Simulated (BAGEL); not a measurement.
# B3LYP/6-31G(d) (density fitting with cc-pvqz-jkfit, spherical functions) run of C2H5NO (Acetaldoxime)

What is the energy change on altering one bond length of C2H5NO (Acetaldoxime) at B3LYP/6-31G* (density fitting with cc-pvqz-jkfit, spherical functions)? 

The results are computed with BAGEL 1.2.2.

10 further runs of the same task are left out: 10 set aside as unsound or not needed.

### Step 1. The system as given

The species is C2H5NO (9 atoms), meant as a singlet with charge 0. As SMILES, `C/C=N/O`. The shape is that of a PBE0-D4/def2-TZVP optimisation. This is one conformer, not always the lowest.

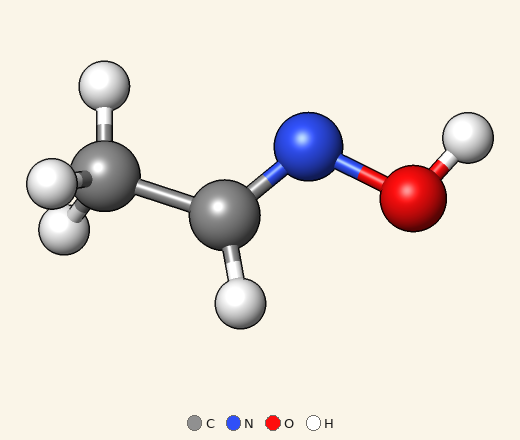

Viewed from a chosen angle; carbon grey, nitrogen blue, oxygen red, hydrogen white.

### Step 2. The energy at B3LYP/6-31G(d) (density fitting with cc-pvqz-jkfit, spherical functions)

Contents of job.json:

```json
{ "bagel" : [

{
  "title" : "molecule",
  "basis" : "6-31gs.json",
  "df_basis" : "cc-pvqz-jkfit",
  "angstrom" : true,
  "geometry" : [
    { "atom" : "C", "xyz" : [      -0.999280,       0.587920,       0.688160 ] },
    { "atom" : "C", "xyz" : [      -0.158930,      -0.219510,      -0.230580 ] },
    { "atom" : "N", "xyz" : [       1.101880,      -0.122630,      -0.187900 ] },
    { "atom" : "O", "xyz" : [       1.712900,      -0.949740,      -1.116540 ] },
    { "atom" : "H", "xyz" : [      -1.619700,      -0.060530,       1.313900 ] },
    { "atom" : "H", "xyz" : [      -0.373670,       1.207730,       1.329990 ] },
    { "atom" : "H", "xyz" : [      -1.679180,       1.232480,       0.123170 ] },
    { "atom" : "H", "xyz" : [      -0.631750,      -0.898110,      -0.944170 ] },
    { "atom" : "H", "xyz" : [       2.647720,      -0.777630,      -0.976020 ] }
  ]
},

{ "title" : "ks", "xc_func" : "b3lyp" },

{ "title" : "print", "file" : "orbitals.molden", "orbitals" : true }

]}
```

The basis set 6-31G* is read from a file made from the Basis Set Exchange's data (not shown).

Run with:

```
$ BAGEL_NUM_THREADS=1 BAGEL job.json > job.out
```

The program printed:

```text
* using 1 threads per process

  ===============================================================
  ===============================================================

  *** Geometry ***

  { "atom" : "C", "xyz" : [     -1.888366,      1.111008,      1.300434 ] },
  { "atom" : "C", "xyz" : [     -0.300334,     -0.414814,     -0.435733 ] },
  { "atom" : "N", "xyz" : [      2.082251,     -0.231737,     -0.355080 ] },
  { "atom" : "O", "xyz" : [      3.236912,     -1.794748,     -2.109955 ] },
  { "atom" : "H", "xyz" : [     -3.060789,     -0.114385,      2.482911 ] },
  { "atom" : "H", "xyz" : [     -0.706134,      2.282279,      2.513317 ] },
  { "atom" : "H", "xyz" : [     -3.173190,      2.329050,      0.232758 ] },
  { "atom" : "H", "xyz" : [     -1.193834,     -1.697182,     -1.784223 ] },
  { "atom" : "H", "xyz" : [      5.003466,     -1.469508,     -1.844410 ] },

  Number of auxiliary basis functions:      679

  Since a DF basis is specified, we compute 2- and 3-index integrals:
    o Being stored without compression. Storage requirement is 0.024 GB

  Number of basis functions:       66
  Number of electrons      :       32

    * METHOD: MOLECULE                             0.47

  *** Kohn-Sham DFT ***

    * Removing 15928 points whose weight is below 1.00e-10
    * Grid points: 118226

  === Nuclear Repulsion ===
   118.0212634673

       - DIIS with orbital gradients will be used.

  === KS iteration (b3lyp / 6-31gs.json) ===
      0       -173.58677527          0.16825808           0.31
      1       -125.07641176          0.17565774           0.30
      2       -155.16104331          0.20883474           0.29
      3       -187.89065359          0.15449358           0.29
      4       -197.55641830          0.11914151           0.29
      5       -204.59245784          0.12259853           0.29
      6       -202.97723594          0.12232721           0.30
      7       -136.03933598          0.21927310           0.29
      8       -208.69669440          0.03734464           0.29
      9       -207.89067876          0.06119672           0.29
     10       -209.09821200          0.00993096           0.30
     11       -209.11273067          0.00707531           0.29
     12       -209.12541293          0.00144669           0.30
     13       -209.12603675          0.00026602           0.29
     14       -209.12605816          0.00008804           0.28
     15       -209.12606040          0.00002937           0.28
     16       -209.12606067          0.00000267           0.28
     17       -209.12606067          0.00000080           0.29
     18       -209.12606067          0.00000127           0.30
     19       -209.12606067          0.00000017           0.29
     20       -209.12606067          0.00000014           0.28
     21       -209.12606067          0.00000002           0.29
     22       -209.12606067          0.00000001           0.30
    * SCF iteration converged.

    * Permanent dipole moment:
           (    0.153859,    -0.072810,    -0.086746) a.u.

    * METHOD: KS                                   7.30

    * METHOD: PRINT                                0.01

  ===============================================================
```

Wall time 8.1 s (1 thread of Arm Neoverse V1, shared host); peak memory 0.38 GiB.

### Step 3. The distorted shape, same level

Contents of dft.json:

```json
{ "bagel" : [

{
  "title" : "molecule",
  "basis" : "6-31gs.json",
  "df_basis" : "cc-pvqz-jkfit",
  "angstrom" : true,
  "geometry" : [
    { "atom" : "C", "xyz" : [   -1.312093,    0.278007,    0.367237 ] },
    { "atom" : "C", "xyz" : [   -0.471743,   -0.529423,   -0.551503 ] },
    { "atom" : "N", "xyz" : [    0.789067,   -0.432543,   -0.508823 ] },
    { "atom" : "O", "xyz" : [    1.400087,   -1.259653,   -1.437463 ] },
    { "atom" : "H", "xyz" : [   -1.932513,   -0.370443,    0.992977 ] },
    { "atom" : "H", "xyz" : [   -0.373670,    1.207730,    1.329990 ] },
    { "atom" : "H", "xyz" : [   -1.991993,    0.922567,   -0.197753 ] },
    { "atom" : "H", "xyz" : [   -0.944563,   -1.208023,   -1.265093 ] },
    { "atom" : "H", "xyz" : [    2.334907,   -1.087543,   -1.296943 ] }
  ]
},
{ "title" : "ks", "xc_func" : "b3lyp" },
{ "title" : "print", "file" : "orbitals.molden", "orbitals" : true }

]}
```

The basis set 6-31G* is read from a file made from the Basis Set Exchange's data (not shown).

Run with:

```
$ BAGEL_NUM_THREADS=1 BAGEL dft.json > dft.out
```

The program printed:

```text
* using 1 threads per process

  ===============================================================
  ===============================================================

  *** Geometry ***

  { "atom" : "C", "xyz" : [     -2.479496,      0.525357,      0.693977 ] },
  { "atom" : "C", "xyz" : [     -0.891465,     -1.000464,     -1.042190 ] },
  { "atom" : "N", "xyz" : [      1.491121,     -0.817388,     -0.961536 ] },
  { "atom" : "O", "xyz" : [      2.645781,     -2.380399,     -2.716411 ] },
  { "atom" : "H", "xyz" : [     -3.651920,     -0.700036,      1.876455 ] },
  { "atom" : "H", "xyz" : [     -0.706134,      2.282279,      2.513317 ] },
  { "atom" : "H", "xyz" : [     -3.764321,      1.743399,     -0.373699 ] },
  { "atom" : "H", "xyz" : [     -1.784965,     -2.282833,     -2.390679 ] },
  { "atom" : "H", "xyz" : [      4.412335,     -2.055158,     -2.450867 ] },

  Number of auxiliary basis functions:      679

  Since a DF basis is specified, we compute 2- and 3-index integrals:
    o Being stored without compression. Storage requirement is 0.024 GB

  Number of basis functions:       66
  Number of electrons      :       32

    * METHOD: MOLECULE                             0.48

  *** Kohn-Sham DFT ***

    * Removing 15334 points whose weight is below 1.00e-10
    * Grid points: 118820

  === Nuclear Repulsion ===
   116.4600865212

       - DIIS with orbital gradients will be used.

  === KS iteration (b3lyp / 6-31gs.json) ===
      0       -173.97351819          0.16568501           0.30
      1       -127.04447234          0.17363641           0.28
      2       -156.14861429          0.20768809           0.29
      3       -188.29539790          0.15389465           0.28
      4       -197.72719786          0.11172351           0.29
      5       -206.14953450          0.09491537           0.29
      6       -203.20201181          0.11530286           0.29
      7       -151.93319319          0.27664728           0.30
      8       -202.13192279          0.10232847           0.29
      9       -208.55265508          0.04151613           0.30
     10       -208.66493736          0.03368035           0.29
     11       -209.03676782          0.00570397           0.29
     12       -209.04334224          0.00479472           0.29
     13       -209.05018281          0.00124090           0.30
     14       -209.05047568          0.00076018           0.28
     15       -209.05063417          0.00023852           0.30
     16       -209.05064654          0.00013091           0.30
     17       -209.05065186          0.00001257           0.29
     18       -209.05065189          0.00000751           0.29
     19       -209.05065191          0.00000389           0.28
     20       -209.05065191          0.00000187           0.28
     21       -209.05065191          0.00000056           0.28
     22       -209.05065191          0.00000015           0.29
     23       -209.05065191          0.00000005           0.28
     24       -209.05065191          0.00000003           0.29
     25       -209.05065191          0.00000001           0.28
    * SCF iteration converged.

    * Permanent dipole moment:
           (    0.206275,     0.054050,     0.048402) a.u.

    * METHOD: KS                                   8.13

    * METHOD: PRINT                                0.01

  ===============================================================
```

It took 9 s on 1 thread of Arm Neoverse V1, shared host; peak memory 0.38 GiB.

### Step 4. Summary of results

Level: B3LYP/6-31G* (density fitting with cc-pvqz-jkfit, spherical functions).

| quantity | value |
| --- | --- |
| first shape: total energy | -209.12606 Eh |
| first shape: dipole moment | 0.49 D |
| first shape: HOMO energy | -6.73 eV |
| first shape: LUMO energy | 0.42 eV |
| first shape: HOMO–LUMO gap | 7.14 eV |
| distorted shape: total energy | -209.05065 Eh |
| distorted shape: dipole moment | 0.56 D |
| distorted shape: HOMO energy | -6.81 eV |
| distorted shape: LUMO energy | -0.04 eV |
| distorted shape: HOMO–LUMO gap | 6.77 eV |
| energy change with the C1–H6 bond stretched from 1.090 to 1.635 Å | 2.052 eV |

With the C1–H6 bond stretched from 1.090 to 1.635 Å the energy rises by 2.05 eV (47 kcal/mol). The first shape isn't relaxed at this level, so the change isn't measured from a minimum.
